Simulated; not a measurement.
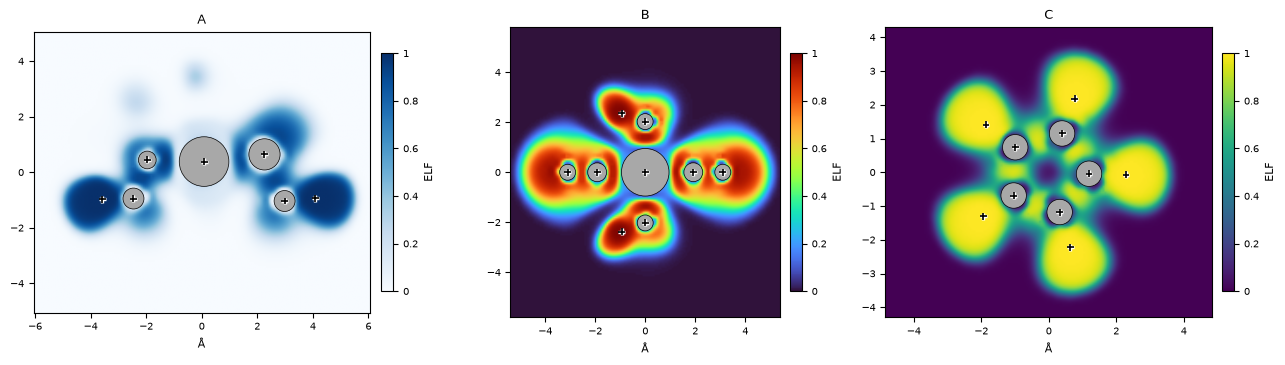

The ELF of 3 systems, each on a plane through atoms (crosses mark nuclei in the plane; grey discs cover the cores).

The calculation used RKS PBE0-D4/def2-TZVP.

System 1: C$_{8}$H$_{22}$N$_{2}$NiS$_{2}$ (Ni(tmeda)(SMe)2), the plane of atoms Ni1, S31 and C32. Geometry: PBE-D4/def2-SVP.

```yaml
atoms:
  - { symbol: Ni, position_ang: [-0.3700, -0.3749, -0.0034] }
  - { symbol: N, position_ang: [1.6718, -0.3020, -0.1099] }
  - { symbol: C, position_ang: [2.2111, -0.7638, 1.1846] }
  - { symbol: C, position_ang: [2.1944, -1.1626, -1.1902] }
  - { symbol: C, position_ang: [2.0058, 1.1153, -0.3747] }
  - { symbol: C, position_ang: [1.0801, 2.0178, 0.4166] }
  - { symbol: N, position_ang: [-0.3288, 1.6663, 0.1303] }
  - { symbol: C, position_ang: [-0.7828, 2.2159, -1.1626] }
  - { symbol: C, position_ang: [-1.2100, 2.1617, 1.2068] }
  - { symbol: H, position_ang: [3.3261, -0.7154, 1.1931] }
  - { symbol: H, position_ang: [1.8824, -1.8104, 1.3376] }
  - { symbol: H, position_ang: [1.8169, -0.1465, 2.0134] }
  - { symbol: H, position_ang: [3.3067, -1.1004, -1.2438] }
  - { symbol: H, position_ang: [1.7627, -0.8433, -2.1581] }
  - { symbol: H, position_ang: [1.8664, -2.2004, -0.9796] }
  - { symbol: H, position_ang: [1.8772, 1.2935, -1.4611] }
  - { symbol: H, position_ang: [3.0744, 1.3326, -0.1382] }
  - { symbol: H, position_ang: [1.2844, 3.0922, 0.1957] }
  - { symbol: H, position_ang: [1.2470, 1.8784, 1.5035] }
  - { symbol: H, position_ang: [-0.7509, 3.3315, -1.1558] }
  - { symbol: H, position_ang: [-1.8225, 1.8740, -1.3330] }
  - { symbol: H, position_ang: [-0.1496, 1.8419, -1.9888] }
  - { symbol: H, position_ang: [-1.1650, 3.2741, 1.2756] }
  - { symbol: H, position_ang: [-2.2401, 1.8210, 0.9795] }
  - { symbol: H, position_ang: [-0.8958, 1.7221, 2.1728] }
  - { symbol: S, position_ang: [-2.5494, -0.3981, -0.2180] }
  - { symbol: C, position_ang: [-3.2208, -1.1273, 1.3177] }
  - { symbol: H, position_ang: [-2.7459, -2.1137, 1.4920] }
  - { symbol: H, position_ang: [-4.3145, -1.2569, 1.1870] }
  - { symbol: H, position_ang: [-3.0489, -0.4768, 2.2015] }
  - { symbol: S, position_ang: [-0.3643, -2.5574, 0.1801] }
  - { symbol: C, position_ang: [-1.0522, -3.2127, -1.3815] }
  - { symbol: H, position_ang: [-2.0423, -2.7501, -1.5672] }
  - { symbol: H, position_ang: [-1.1670, -4.3105, -1.2728] }
  - { symbol: H, position_ang: [-0.3871, -3.0150, -2.2490] }
```

System 2: C$_{6}$H$_{16}$FeN$_{6}$, the plane of atoms C4, Fe1 and N9. Geometry: r2SCAN-D4/def2-SVP.

```yaml
atoms:
  - { symbol: Fe, position_ang: [-0.0001, 0.0001, -0.0001] }
  - { symbol: C, position_ang: [0.0007, -0.0001, 1.9223] }
  - { symbol: N, position_ang: [0.0018, -0.0001, 3.1012] }
  - { symbol: C, position_ang: [-0.0003, -0.0005, -1.9225] }
  - { symbol: N, position_ang: [0.0002, -0.0029, -3.1014] }
  - { symbol: N, position_ang: [2.0238, 0.0811, 0.0016] }
  - { symbol: C, position_ang: [2.3985, 1.4607, -0.3605] }
  - { symbol: C, position_ang: [1.4529, 2.4032, 0.3605] }
  - { symbol: N, position_ang: [0.0746, 2.0242, -0.0020] }
  - { symbol: H, position_ang: [2.3758, -0.1441, 0.9365] }
  - { symbol: H, position_ang: [2.4502, -0.5707, -0.6602] }
  - { symbol: H, position_ang: [3.4498, 1.6995, -0.1149] }
  - { symbol: H, position_ang: [2.2661, 1.5589, -1.4507] }
  - { symbol: H, position_ang: [1.5513, 2.2708, 1.4507] }
  - { symbol: H, position_ang: [1.6885, 3.4553, 0.1151] }
  - { symbol: H, position_ang: [-0.1515, 2.3757, -0.9368] }
  - { symbol: H, position_ang: [-0.5787, 2.4486, 0.6597] }
  - { symbol: N, position_ang: [-2.0239, -0.0809, 0.0027] }
  - { symbol: C, position_ang: [-2.3989, -1.4602, -0.3598] }
  - { symbol: C, position_ang: [-1.4529, -2.4031, 0.3602] }
  - { symbol: N, position_ang: [-0.0748, -2.0240, -0.0027] }
  - { symbol: H, position_ang: [-2.3754, 0.1439, 0.9379] }
  - { symbol: H, position_ang: [-2.4508, 0.5713, -0.6585] }
  - { symbol: H, position_ang: [-3.4501, -1.6991, -0.1137] }
  - { symbol: H, position_ang: [-2.2670, -1.5580, -1.4502] }
  - { symbol: H, position_ang: [-1.5508, -2.2712, 1.4506] }
  - { symbol: H, position_ang: [-1.6886, -3.4550, 0.1145] }
  - { symbol: H, position_ang: [0.1507, -2.3747, -0.9380] }
  - { symbol: H, position_ang: [0.5788, -2.4489, 0.6583] }
```

System 3: C$_{8}$H$_{5}$NO$_{2}$Os (OsCp(CO)2(CN)), the plane of atoms C4, C5 and C6. Geometry: PBE-D4/def2-SVP; core potentials replace the inner electrons of Os.

```xyz
17

Os    0.0626    0.0996   -0.6556
C     0.7069   -1.0067    1.2701
C    -0.7281   -0.9898    1.2378
C    -1.1728    0.3685    1.2917
C     0.0010    1.2140    1.3619
C     1.1543    0.3666    1.3496
H     1.3425   -1.8992    1.2645
H    -1.3745   -1.8709    1.1389
H    -2.2156    0.7059    1.2969
H     0.0040    2.3078    1.4422
H     2.1978    0.6994    1.4130
C     1.5771    0.0170   -1.7766
O     2.5418   -0.0317   -2.4241
C    -0.7156    1.4019   -1.7789
O    -1.2102    2.2312   -2.4267
C    -0.8134   -1.3549   -1.7391
N    -1.3578   -2.2587   -2.2656
```

Q: Which map belongs to which system?

A: Panel A is system 1, C$_{8}$H$_{22}$N$_{2}$NiS$_{2}$: the plane holds Ni, N, C, H and S. C–N (1.48 Å): the ELF peaks at about 0.90 between the atoms: a covalent bond. Panel B is system 2, C$_{6}$H$_{16}$FeN$_{6}$: the plane holds Fe, C, N and H. C–N (1.18 Å): the ELF peaks at about 0.85 between the atoms: a multiple bond. Panel C is system 3, C$_{8}$H$_{5}$NO$_{2}$Os: the plane holds C and H. C–C (1.43 Å): the ELF peaks at about 0.95 between the atoms, as expected for a covalent bond.

Cost: 3 timed runs behind this (PBE0-D4/def2-TZVP single point; inputs of 17 to 35 atoms) took 2.5 to 7.5 s of wall time each, on one NVIDIA H100 GPU, with 2 threads of AMD EPYC 7R13. Launch command of the longest: `dft run in.yaml --threads 2 --pin off --events-out ev --progress --plain --max-ram 32768MiB --backend cuda --devices 0, --max-vram 18GiB`. The hosts and some GPUs were shared, and the program was a development build.
